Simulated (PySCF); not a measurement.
# [OsO2]-: structure of the doublet

Where does doublet [OsO2]- go from a side-on start, is the end point a minimum, and what are its modes, charges and moments?

Method: B3LYP, basis Os def2-SVPD with ECP60, O def2-SVPD, scalar-relativistic core potentials, no spin–orbit coupling, density fitting; program: PySCF 2.14.0.

### Step 1. The starting structure

3 atoms, charge -1, spin multiplicity 2.

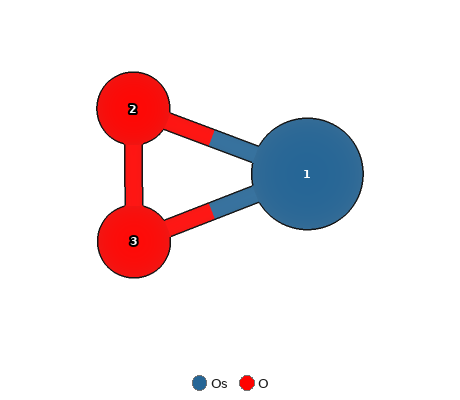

The starting geometry (osmium blue, oxygen red); atoms are numbered from 1 in the order of the file.

```xyz
3
charge -1 multiplicity 2
Os    0.0000    0.0000   -0.2613
O     0.7000    0.0000    1.5678
O    -0.7000    0.0000    1.5678
```

### Step 2. Relaxation: side-on start, doublet

The steps below are one call of a driver around PySCF. For each, scf.py gives the equivalent set-up of the SCF; relaxations use the driver's own optimiser. Before each start the driver seeks the lowest SCF state from one or more starting densities and follows internal instabilities, so scf.py alone need not reach the same state.

The program finds C2v symmetry in the start, which this walk keeps. Threshold on the gradient: 0.0003 Eh/bohr, with a further test on the energy change.

Contents of scf.py:

```python
from pyscf import gto, scf, dft
mol = gto.M(atom='''
Os     0.000000     0.000000    -0.261263
O      0.700000    -0.000000     1.567762
O     -0.700000     0.000000     1.567762''',
    basis={'Os': 'def2-SVPD', 'O': 'def2-SVPD'},
    ecp={'Os': 'def2-SVPD'},
    charge=-1, spin=1)
mf = dft.UKS(mol, xc='B3LYP')
mf.grids.atom_grid = (50, 194)
aux = {'Os': 'def2-universal-JKFIT', 'O': 'def2-universal-JKFIT'}
mf = mf.density_fit(auxbasis=aux)
mf.kernel()
```

Energy and gradient, step by step:

```
step  energy (Eh)  change (kJ/mol)  largest symmetric gradient (Eh/bohr)
   0  -240.905405             0.00                               0.01081
   1  -240.905605            -0.52                               0.00062
   2  -240.905606            -0.53                               0.00006
```

The walk took 16 s on 4 threads, shared host.

Geometry (Å) and forces (eV/Å) at some steps:

```
step 0
Os   0.000   0.000  -0.261   0.000   0.000  -0.156
O    0.700   0.000   1.568   0.556   0.000   0.078
O   -0.700   0.000   1.568  -0.556   0.000   0.078
step 1
Os   0.000   0.000  -0.262   0.000   0.000  -0.010
O    0.710   0.000   1.568  -0.032   0.000   0.005
O   -0.710   0.000   1.568   0.032   0.000   0.005
step 2
Os   0.000   0.000  -0.262   0.000   0.000  -0.003
O    0.710   0.000   1.568  -0.002   0.000   0.002
O   -0.710   0.000   1.568   0.002   0.000   0.002
```

End point (C2v, 2 steps, 0.5 kJ/mol gained): Os–O 1.963 Å (×2), O–O 1.420 Å; O–Os–O 42.4°, O–O–Os 68.8° (×2).

### Step 3. Is it a minimum? Harmonic modes

The point is checked on the finer grid, and tightened if its gradient asks for it. The Hessian and the dipole derivatives come from central differences of analytic gradients, with steps of 0.01 bohr.

Changes to scf.py since step 2:

```diff
@@ -3,3 +3,3 @@
-Os     0.000000     0.000000    -0.261263
-O      0.700000    -0.000000     1.567762
-O     -0.700000     0.000000     1.567762''',
+Os     0.000000     0.000000    -0.261596
+O      0.709730    -0.000000     1.568849
+O     -0.709730     0.000000     1.568849''',
@@ -10 +10 @@
-mf.grids.atom_grid = (50, 194)
+mf.grids.atom_grid = (75, 302)
```

The driver hands on the density of the step before, so the log starts near convergence.

SCF at the final geometry:

```text
init E= -240.905673496946
[... the frontier-level lines of each cycle are left out ...]
cycle= 1 E= -240.905673496713  delta_E= 2.33e-10  |g|= 3.86e-05  |ddm|= 0.000111
cycle= 2 E= -240.905673493443  delta_E= 3.27e-09  |g|= 9.03e-05  |ddm|= 0.000209
cycle= 3 E= -240.905673497404  delta_E= -3.96e-09  |g|= 2.49e-05  |ddm|= 0.000148
cycle= 4 E= -240.905673497714  delta_E= -3.1e-10  |g|= 3.81e-06  |ddm|= 2.46e-05
cycle= 5 E= -240.9056734979  delta_E= -1.86e-10  |g|= 5.64e-06  |ddm|= 6.64e-05
cycle= 6 E= -240.905673497983  delta_E= -8.33e-11  |g|= 6.96e-07  |ddm|= 6e-05
Extra cycle  E= -240.905673497989  delta_E= -5.68e-12  |g|= 5.74e-07  |ddm|= 6.86e-06
converged SCF energy = -240.905673497989  <S^2> = 1.1201373  2S+1 = 2.3410573
```

The whole step took 73 s.

Geometry: C2v; Os–O 1.963 Å (×2), O–O 1.419 Å; O–Os–O 42.4°, O–O–Os 68.8° (×2).

Modes, for the most abundant isotopes:

| symmetry | ω (cm⁻¹) | IR (km/mol) |
| --- | --- | --- |
| b2 | 363 | 1.3 |
| a1 | 531 | 9.7 |
| a1 | 961 | 74.4 |

No imaginary mode, so this is a minimum.

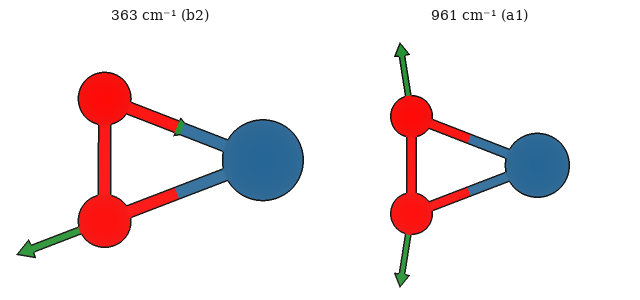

How the atoms move in 2 of the modes.

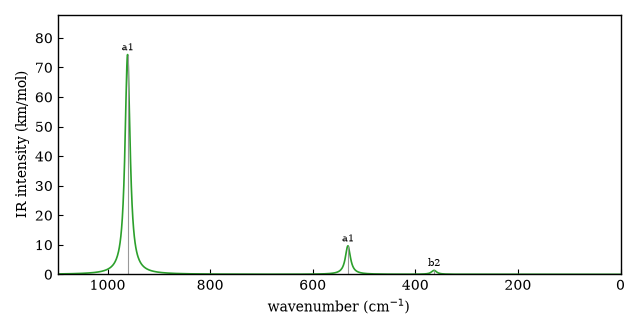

The harmonic infrared spectrum (widths in cm⁻¹). Lines are broadened to a width of 12 cm⁻¹ (Lorentzian).

Constants and moments:

| Quantity | Value |
| --- | --- |
| Dipole moment about the centre of mass | 2.59 D |
| Highest occupied level | 0.19 eV |
| Lowest empty level | 2.51 eV |
| Rotational constants | 1.046, 0.1835, 0.1561 cm⁻¹ |
| Zero-point energy | 11.1 kJ/mol |
| Principal polarisabilities | 82.0, 85.2, 102.8 bohr³ |
| Principal traceless quadrupole moments about the centre of mass | -6.12, 2.19, 3.93 D Å |
| Entropy at 298.15 K and 1 bar (electronic part: spin only) | 282.2 J/(mol K) |
| Heat capacity Cp at 298.15 K | 46.4 J/(mol K) |
| Enthalpy at 298.15 K above 0 K | 11.47 kJ/mol |
| Rotational symmetry number | 2 |
| Spin squared ⟨S²⟩ | 1.120 |

Charges (e) and bond orders:

```json
{"atom": "Os1", "Mulliken": "-0.28", "Löwdin": "0.15", "polar tensor": "-0.40", "spin (Mulliken)": "0.93", "Mayer order to Os1": "–"}
{"atom": "O2,3", "Mulliken": "-0.36", "Löwdin": "-0.58", "polar tensor": "-0.30", "spin (Mulliken)": "0.03", "Mayer order to Os1": "0.53"}
```

Mulliken populations on Os1 (outside its core potential): s 3.68, p 6.16, d 6.41, f 0.03.

### Step 4. Summary of results

```
                                          quantity                                                            value
                                           minimum                                                     doublet, C2v
                                          geometry  Os–O 1.963 Å (×2), O–O 1.419 Å; O–Os–O 42.4°, O–O–Os 68.8° (×2)
                                wavenumbers (cm⁻¹)                                     363 (b2), 531 (a1), 961 (a1)
                    dipole moment (centre of mass)                                                           2.59 D
highest occupied, lowest empty level (either spin)                                                    0.19, 2.51 eV
                        polar-tensor charge of Os1                                                          -0.40 e
                                 zero-point energy                                                      11.1 kJ/mol
                               entropy at 298.15 K                                                  282.2 J/(mol K)
                                              ⟨S²⟩                                                            1.120
```

What this shows: The side-on start keeps its C2v symmetry and ends in a minimum. The determinant is spin-contaminated (⟨S²⟩ = 1.12 against 0.75), so it is no pure spin state. The strongest infrared band lies at 961 cm⁻¹ (a1). Most of the spin sits on Os1 (Mulliken spin 0.93, against 1 for the whole molecule). Other starts or spin states, not run here, may lie lower. The determinant is spin-contaminated (⟨S²⟩ = 1.12, pure value 0.75). The highest occupied level lies above zero: either self-interaction error lifts it or the extra electron is not bound, and the basis holds it in place. Open d and f shells are described by one determinant, and the ground state may have another occupation or spin. Spin–orbit coupling, left out here, can matter for elements this heavy.

The search up to here took 3 min.
